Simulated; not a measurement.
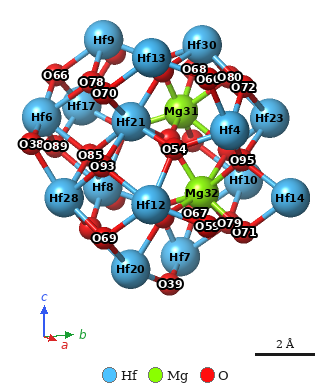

A defect cell of composition Hf₃₀Mg₂O₆₄, before the relaxation. The picture is a ball-and-stick view of the atoms within 5.0 Å of the atom that moves most (axes of the cell of the calculation (origin shifted)), seen slightly off an axis.

Theory: DFT, PBEsol, PAW, plane waves.

(plane-wave cutoff 420 eV; k-point mesh 1 × 1 × 1; mesh shifted by (0.25, 0.25, 0.25); collinear spin; atoms relaxed in a fixed cell; force threshold 0.03 eV/Å; at most 80 steps)

```
Hf Mg O
1.0
    10.45658    0.00000    0.00000
     0.00000   10.03455    0.00000
     0.00000    0.00000   10.08314
Hf Mg O
30 2 64
Cartesian
  0.1624 1.3538 1.2759
  0.1694 1.3069 6.2868
  0.2092 6.3432 1.3039
  0.2035 6.3573 6.2572
  5.3895 1.3558 1.2388
  5.4130 1.3309 6.2847
  5.3940 6.3492 1.2665
  5.0538 3.6579 3.7372
  5.0784 3.6817 8.8237
  5.0668 8.7404 3.7827
  5.0392 8.6966 8.8287
  10.2953 3.6332 3.7645
  10.2465 3.6761 8.8242
  10.2813 8.6792 3.7959
  10.2953 8.6678 8.8356
  2.7980 3.6226 1.2375
  2.8025 3.6568 6.2721
  2.7504 8.6811 1.2660
  2.7832 8.6732 6.2752
  8.0263 3.6630 1.2593
  8.0288 3.6803 6.3522
  8.0210 8.6688 1.2235
  8.0060 8.6960 6.2648
  2.4253 1.3550 3.7522
  2.4216 1.3542 8.8257
  2.5001 6.3850 3.7492
  2.4391 6.3580 8.8454
  7.6529 1.3888 3.7760
  7.6689 1.3546 8.8299
  7.6746 6.3674 8.8509
  5.4386 6.3593 6.2823
  7.6759 6.3547 3.7337
  1.9371 0.3724 0.5185
  1.9143 0.3479 5.5873
  1.9385 5.3998 0.5686
  1.9110 5.4067 5.6032
  7.1552 0.3582 0.5591
  7.1813 0.3574 5.6244
  7.1640 5.3594 0.5676
  7.1502 5.3525 5.5417
  3.3151 4.6476 3.0757
  3.3326 4.6650 8.0998
  3.3426 9.6564 3.0715
  3.2937 9.6939 8.0919
  8.5574 4.6602 3.0883
  8.5342 4.6453 8.1194
  8.5594 9.6806 3.1133
  8.5309 9.6539 8.1042
  4.5909 4.6439 0.5662
  4.5142 4.6768 5.6214
  4.5399 9.7048 0.5562
  4.5201 9.6649 5.5673
  9.7707 4.6342 0.5294
  9.7629 4.6495 5.5756
  9.7928 9.6692 0.5454
  9.7716 9.6847 5.6261
  0.6922 0.3821 3.0613
  0.6653 0.3219 8.1107
  0.6682 5.3957 3.0401
  0.7026 5.4025 8.1381
  5.9554 0.3604 3.0891
  5.8910 0.3368 8.1072
  5.8637 5.3874 3.0861
  5.8928 5.3653 8.1390
  4.0249 2.3520 2.4921
  3.9781 2.3077 7.5277
  3.9951 7.3454 2.5514
  4.0095 7.3064 7.5279
  9.2219 2.2976 2.5273
  9.2367 2.2752 7.5338
  9.2065 7.3486 2.5273
  9.2673 7.3208 7.5628
  1.3763 2.7266 2.5331
  1.3718 2.6983 7.5583
  1.3856 7.7119 2.5239
  1.4043 7.7268 7.5492
  6.5799 2.6984 2.5356
  6.5840 2.7285 7.5748
  6.5888 7.6952 2.5279
  6.6049 7.7079 7.5556
  1.2044 2.7405 5.0728
  1.2132 2.6881 10.0611
  1.1889 7.7182 5.0513
  1.2152 7.7283 10.0745
  6.4587 2.7189 5.0461
  6.4257 2.7144 10.0706
  6.4799 7.7435 5.0349
  6.4562 7.7104 0.0206
  3.8642 2.3342 5.0465
  3.8493 2.3079 10.0708
  3.8484 7.3136 5.0362
  3.8303 7.3360 10.0680
  9.0556 2.2953 4.9991
  9.0742 2.3144 10.0728
  9.0598 7.3235 5.0005
  9.0840 7.3279 0.0314
```

Where does the relaxation end?

Answer. Over 5 geometry steps the energy falls by 1.780 eV per cell of the calculation. Largest force component: 1.8 eV/Å at the start, 0.022 eV/Å at the end. O40 moves most: 0.18 Å along [−3 −2 3]. Largest moves by element: O 0.18 Å, Mg 0.18 Å, Hf 0.10 Å. The cell stays as it was. Near-neighbour distances that change, for instance: Mg32–O71 2.188 → 2.491 Å, Mg31–O87 2.135 → 2.341 Å, Mg32–O79 2.105 → 2.284 Å, Mg31–O91 2.234 → 2.398 Å. Bond angles that change, for instance: Hf17–O50–Mg31 132.4° → 124.2°, Hf10–O87–Hf23 126.2° → 133.4°, Hf8–O50–Mg31 123.3° → 130.4°.

History of the run:

```json
{"step": "0", "E − E(0), meV/atom": "0.00", "largest force component, eV/Å": "1.8387"}
{"step": "1", "E − E(0), meV/atom": "-13.70", "largest force component, eV/Å": "0.7057"}
{"step": "2", "E − E(0), meV/atom": "-16.79", "largest force component, eV/Å": "0.4471"}
{"step": "3", "E − E(0), meV/atom": "-18.37", "largest force component, eV/Å": "0.1299"}
{"step": "4", "E − E(0), meV/atom": "-18.50", "largest force component, eV/Å": "0.0773"}
{"step": "5", "E − E(0), meV/atom": "-18.54", "largest force component, eV/Å": "0.0223"}
```

After the run, drawn alike:

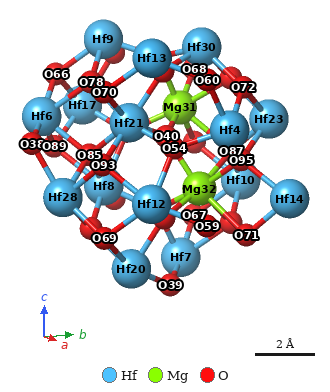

Timing: the PBEsol relaxation behind this (96 atoms in its input) needed 15 s of wall time on one NVIDIA GB200 GPU, with 8 threads of Arm Neoverse V2. Launch command: `dft run in.yaml --threads 8 --pin off --max-ram 118750MiB --runs-dir r --events-out ev --progress --plain --backend cuda --devices 0, --max-vram 170GiB`. The host was shared with other jobs. The program was a development build.
